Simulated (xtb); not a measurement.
# GFN0-xTB run of C2H8FNSi2 (SMILES C=C[SiH2][SiH](N)F)

What is the vertical singlet–triplet gap of C2H8FNSi2 at GFN0-xTB? 

Program for the calculation: xtb 6.7.1.

**1. The molecule**

C2H8FNSi2: 14 atoms, total charge 0, spin state singlet. As SMILES, `C=C[SiH2][SiH](N)F`. Geometry: a GFN2-xTB relaxation, a rough one for these elements and not checked as a minimum.

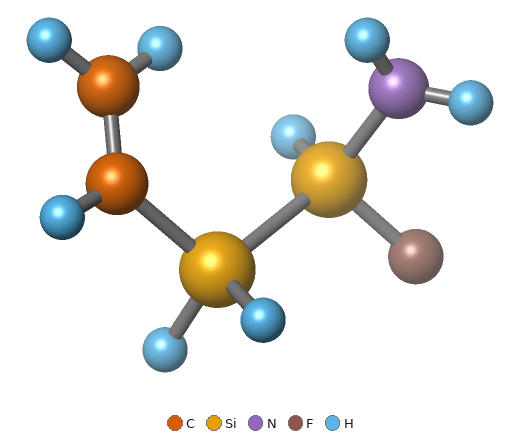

The structure, seen from a chosen angle (carbon orange, silicon amber, nitrogen purple, fluorine brown, hydrogen blue).

**2. Energy and gradient at GFN0-xTB**

struc.xyz reads:

```xyz
14

C     -1.264420     1.674140    -0.590450
C     -0.520920     1.783040     0.499240
Si     0.407860     0.365270     1.330780
Si     0.170900    -1.574010     0.108590
N      0.832230    -1.575910    -1.479640
F      1.053020    -2.722320     0.832820
H     -1.786780     2.511700    -1.029240
H     -1.395440     0.729180    -1.096580
H     -0.438670     2.759040     0.962550
H      1.802320     0.827110     1.481970
H     -0.117430     0.255800     2.702880
H     -1.151620    -2.197790     0.036640
H      1.713700    -2.029110    -1.649790
H      0.695250    -0.806140    -2.109780
```

Launch:

```console
$ xtb struc.xyz --gfn 0 --grad --json -c 0 > run.log 2> xtb.err
```

What it wrote:

```text
* xtb version 6.7.1
   ID    Z sym.   atoms
    1    6 C      1, 2
    2   14 Si     3, 4
    3    7 N      5
    4    9 F      6
    5    1 H      7-14

           -------------------------------------------------
          |                Calculation Setup                |
           -------------------------------------------------

          program call               : xtb struc.xyz --gfn 0 --grad --json -c 0
          coordinate file            : struc.xyz
          omp threads                :                     1

           -------------------------------------------------
          |                 G F N 0 - x T B                 |
           -------------------------------------------------

[... 2 lines left out ...]
        zeta-weighting                 1.000000
[... 60 lines left out ...]
         :: total energy             -19.085197715437 Eh    ::
[... 66 lines left out ...]
Topologies differ in total number of bonds
Writing topology from bond orders to xtbtopo.mol

 dipole moment from electron density (au)
     X       Y       Z
  -0.2417   0.9403  -0.8169  total (Debye):    3.225

           -------------------------------------------------
          | TOTAL ENERGY              -19.085197715437 Eh   |
          | GRADIENT NORM               0.028640197375 Eh/α |
          | HOMO-LUMO GAP               2.958793420274 eV   |
           -------------------------------------------------

------------------------------------------------------------------------
------------------------------------------------------------------------
 total:
 * wall-time:     0 d,  0 h,  0 min,  0.011 sec
 *  cpu-time:     0 d,  0 h,  0 min,  0.011 sec
 * ratio c/w:     1.000 speedup
 SCF:
 * wall-time:     0 d,  0 h,  0 min,  0.003 sec
 *  cpu-time:     0 d,  0 h,  0 min,  0.003 sec
 * ratio c/w:     1.000 speedup
```

Standard error:

```text
normal termination of xtb
```

Wall time 0.022 s (1 thread of Arm Neoverse V2, shared host).

**3. The triplet**

struc.tmol reads:

```
$coord
     -2.389407506499      3.163666094281     -1.115788790285  c
     -0.984396132840      3.369457269253      0.943426870458  c
      0.770743697190      0.690260261542      2.514809732129  si
      0.322954194699     -2.974447817422      0.205205359873  si
      1.572686772697     -2.978038297059     -2.796114363041  n
      1.989919403753     -5.144439223591      1.573801711111  f
     -3.376524844959      4.746425107223     -1.944981716510  h
     -2.636999423348      1.377950495555     -2.072235873742  h
     -0.828966159090      5.213829966887      1.818955881259  h
      3.405891188936      1.563011374939      2.800517424912  h
     -0.221910538815      0.483391942679      5.107702947729  h
     -2.176246399642     -4.153221179441      0.069239565206  h
      3.238423659771     -3.834462176739     -3.117651263146  h
      1.313832088146     -1.523383818106     -3.986906383213  h
$end
```

Launch:

```console
$ xtb struc.tmol --json --gfn 0 --grad -u 2 > xtb.out
```

What it wrote:

```text
* xtb version 6.7.1
   ID    Z sym.   atoms
    1    6 c      1, 2
    2   14 si     3, 4
    3    7 n      5
    4    9 f      6
    5    1 h      7-14

           -------------------------------------------------
          |                Calculation Setup                |
           -------------------------------------------------

          program call               : xtb struc.tmol --json --gfn 0 --grad -u 2
          coordinate file            : struc.tmol
          omp threads                :                     1

           -------------------------------------------------
          |                 G F N 0 - x T B                 |
           -------------------------------------------------

[... 2 lines left out ...]
        zeta-weighting                 1.000000
[... 60 lines left out ...]
         :: total energy             -18.976464059971 Eh    ::
[... 67 lines left out ...]
Topologies differ in total number of bonds
Writing topology from bond orders to xtbtopo.mol

 dipole moment from electron density (au)
     X       Y       Z
   1.4702  -2.8477   0.1879  total (Debye):    8.160

           -------------------------------------------------
          | TOTAL ENERGY              -18.976464059971 Eh   |
          | GRADIENT NORM               0.167939082478 Eh/α |
          | HOMO-LUMO GAP               0.712965199765 eV   |
           -------------------------------------------------

------------------------------------------------------------------------
------------------------------------------------------------------------
 total:
 * wall-time:     0 d,  0 h,  0 min,  0.011 sec
 *  cpu-time:     0 d,  0 h,  0 min,  0.011 sec
 * ratio c/w:     1.000 speedup
 SCF:
 * wall-time:     0 d,  0 h,  0 min,  0.003 sec
 *  cpu-time:     0 d,  0 h,  0 min,  0.003 sec
 * ratio c/w:     1.000 speedup
```

Standard error:

```text
normal termination of xtb
```

Wall time 0.022 s (1 thread of Arm Neoverse V2, shared host).

**4. Outcome**

At GFN0-xTB:

| quantity | value |
| --- | --- |
| singlet: total energy | -19.08520 Eh |
| singlet: dipole moment | 3.23 D |
| singlet: HOMO energy | -10.57 eV |
| singlet: LUMO energy | -7.61 eV |
| singlet: HOMO–LUMO gap | 2.96 eV |
| singlet: dispersion energy | -11.14 kJ/mol |
| singlet: largest force on an atom | 0.816 eV/Å |
| singlet: mean polarisability (D4 model) | 99.1 bohr³ |
| triplet: total energy | -18.97646 Eh |
| triplet: dipole moment | 8.16 D |
| triplet: HOMO energy (partly filled) | -7.61 eV |
| triplet: LUMO energy | -6.90 eV |
| triplet: dispersion energy | -11.14 kJ/mol |
| triplet: largest force on an atom | 5.889 eV/Å |
| triplet: mean polarisability (D4 model) | 99.1 bohr³ |
| vertical energy of the triplet above the singlet | 2.959 eV |

In words: The method runs without spin polarisation, so open shells lack the exchange term that lowers high spin: such gaps come out too high and can have the wrong sign. The largest force (singlet) is 0.82 eV/Å: the shape isn't a stationary point for this species at this level. At this shape the triplet lies 2.96 eV (68 kcal/mol) above the singlet.
